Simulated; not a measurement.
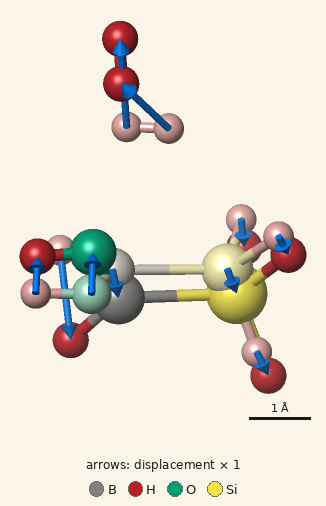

A relaxation of BSiH$_{7}$O. The starting structure is drawn faded, the final one solid; blue arrows show the displacements, at their true length. The two geometries are superimposed by the best rigid fit.

Style: ball-and-stick. Shown at a tilt.

The run was meant to prepare an end point of a later path (reaction) calculation, from a guessed geometry; whether the relaxed structure still is that end point isn't judged here.

The calculation used an electronic-structure code, RHF/def2-SVP.

Input file:
```yaml
crystal:
  periodic: [false, false, false]
  atoms:
    - { symbol: B, position_ang: [0.235605, 0.468967, -0.302857] }
    - { symbol: H, position_ang: [-0.50288, -0.286857, 1.850448] }
    - { symbol: O, position_ang: [1.422555, -0.13446, -0.494346] }
    - { symbol: H, position_ang: [1.373041, -0.993182, -0.888878] }
    - { symbol: H, position_ang: [-0.773014, -0.105319, -0.642342] }
    - { symbol: Si, position_ang: [0.181484, 2.282886, 0.496227] }
    - { symbol: H, position_ang: [1.125826, 2.393663, 1.641712] }
    - { symbol: H, position_ang: [0.559242, 3.329207, -0.496866] }
    - { symbol: H, position_ang: [-1.175579, 2.61504, 0.998668] }
    - { symbol: H, position_ang: [-0.224679, 0.266456, 2.198134] }
basis:
  gaussian: { orbitals: def2-SVP }
hamiltonian:
  xc: hf
relax:
  f_tol: 0.03
  max_steps: 50
```

Launched with:
```bash
dft run input.yaml --threads 1 --pin off --max-ram 2048MiB --backend cpu --events-out ev --progress --plain --runs-dir out
```

> Atoms of which element are displaced furthest, and by how much?

Hydrogen: up to 1.77 Å, against 0.80 Å for oxygen.

> Describe the change and its energy.

After 37 accepted moves (44 points after the start) the energy has fallen by 6.05 kcal/mol. Largest force component: 1.3 eV/Å at the start, 0.019 eV/Å at the end. The line search rejected the trial steps at points 6, 8, 16, 23, 26, 36, 37 of the run, counted from 0. The forces were under the threshold at step 21 (counted from 0), but the run went on from there. The atom that moves furthest after the best rigid fit is H2 (1.77 Å). Largest moves by element: H 1.77 Å, O 0.80 Å, B 0.51 Å, Si 0.48 Å. Among the contacts that change: B1–Si6 1.983 → 2.051 Å, H2–H10 0.710 → 0.747 Å, Si6–H9 1.485 → 1.489 Å. Among other motions, groups turn about B1–Si6 by about 55°. The run took 57 s on 1 thread of Arm Neoverse V2 (shared host), peak memory 0.13 GiB.

Limits of the set-up: the start holds two separate molecules, 2.4 Å apart at their closest, whose relative position is a soft coordinate and is computed without a dispersion correction; Hartree-Fock leaves out electron correlation.
